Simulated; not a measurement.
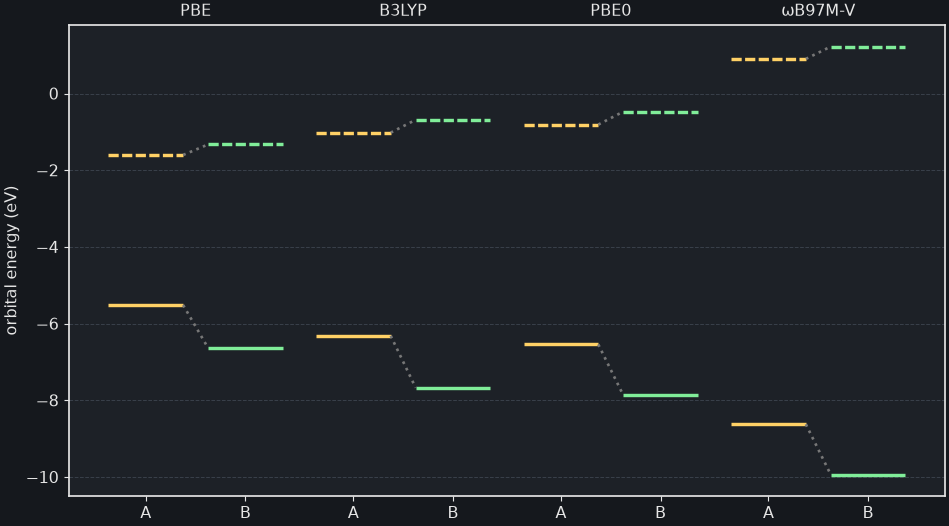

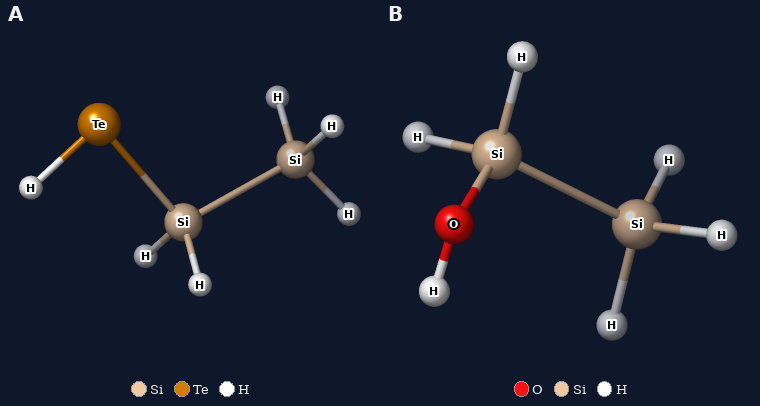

One change: A, Si₂H₆Te (SMILES [SiH3][SiH2][TeH]), becomes B, Si₂H₆O (SMILES O[SiH2][SiH3]). TeH on Si is replaced by OH. HOMO (solid) and LUMO (dashed) computed in def2-TZVPP at PBE0-D4/def2-TZVP geometries, both minima by their frequencies, gas phase. Empty levels above zero depend strongly on the basis.

Question: What does the change do to HOMO and LUMO?

Answer: PBE: the HOMO falls by 1.12 eV, the LUMO rises by 0.27 eV, and the separation goes from 3.92 to 5.30 eV. B3LYP: the HOMO falls by 1.35 eV, the LUMO rises by 0.33 eV, and the separation goes from 5.30 to 6.98 eV. PBE0: the HOMO falls by 1.32 eV, the LUMO rises by 0.34 eV, and the separation goes from 5.73 to 7.39 eV. ωB97M-V: the HOMO falls by 1.32 eV, the LUMO rises by 0.32 eV, and the separation goes from 9.53 to 11.16 eV.

Question: Do the functionals agree on the effect?

Answer: They agree on the direction for both levels; the HOMO shift lies between −1.35 and −1.12 eV and the LUMO shift between 0.27 and 0.34 eV, while the separations themselves differ by up to 5.9 eV between functionals.

Known limits of this run: core potentials past krypton; spin-orbit coupling is left out, and with Te it can shift these values.
